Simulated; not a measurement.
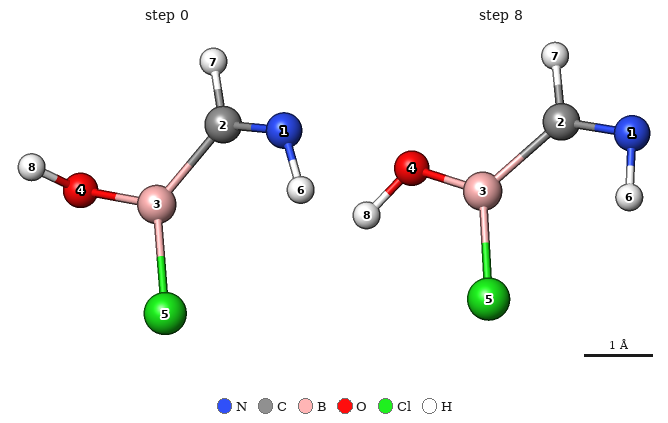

The structure of CH3BClNO (coarse preliminary run) before (left) and after (right) a relaxation, at one scale.

The picture is a ball-and-stick view, seen at a tilt.

The start comes from a force field.

All numbers below come from an electronic-structure code, RKS PBE-D4/def2-SVP.

Input file:
```yaml
crystal:
  periodic: [false, false, false]
  atoms:
    - {symbol: N, position_ang: [-0.230100, 1.640500, 0.781400]}
    - {symbol: C, position_ang: [-0.328900, 0.398500, 0.776900]}
    - {symbol: B, position_ang: [-0.043600, -0.458600, -0.514800]}
    - {symbol: O, position_ang: [-0.013700, -1.905500, -0.424600]}
    - {symbol: Cl, position_ang: [0.440300, 0.323400, -2.127100]}
    - {symbol: H, position_ang: [-0.033200, 2.239400, -0.075700]}
    - {symbol: H, position_ang: [-0.562600, -0.109800, 1.699800]}
    - {symbol: H, position_ang: [0.863900, -2.184900, -0.171700]}
basis:
  gaussian: {orbitals: def2-SVP}
hamiltonian: {xc: pbe, dispersion: d4}
relax: {f_tol: 0.03, max_steps: 200}
```

Describe what moved and what it gained.

The energy falls by 102.6 kJ/mol in 8 geometry steps. The largest force component goes from 4.1 to 0.026 eV/Å. The largest move after the best rigid fit is that of H8, 0.79 Å. Largest moves by element: H 0.79 Å, O 0.42 Å, B 0.27 Å, Cl 0.27 Å, N 0.22 Å, C 0.10 Å. Near-neighbour distances that change, for instance: B3–O4 1.450 → 1.352 Å, B3–Cl5 1.856 → 1.789 Å, N1–C2 1.246 → 1.288 Å, C2–H7 1.079 → 1.115 Å. Bond angles that change, for instance: C2–N1–H6 125.0° → 108.3°, N1–C2–B3 122.0° → 126.7°, B3–O4–H8 109.1° → 113.7°. Among other motions, groups turn about B3–O4 by about 90°. The run took roughly 40 core-seconds on a shared host.
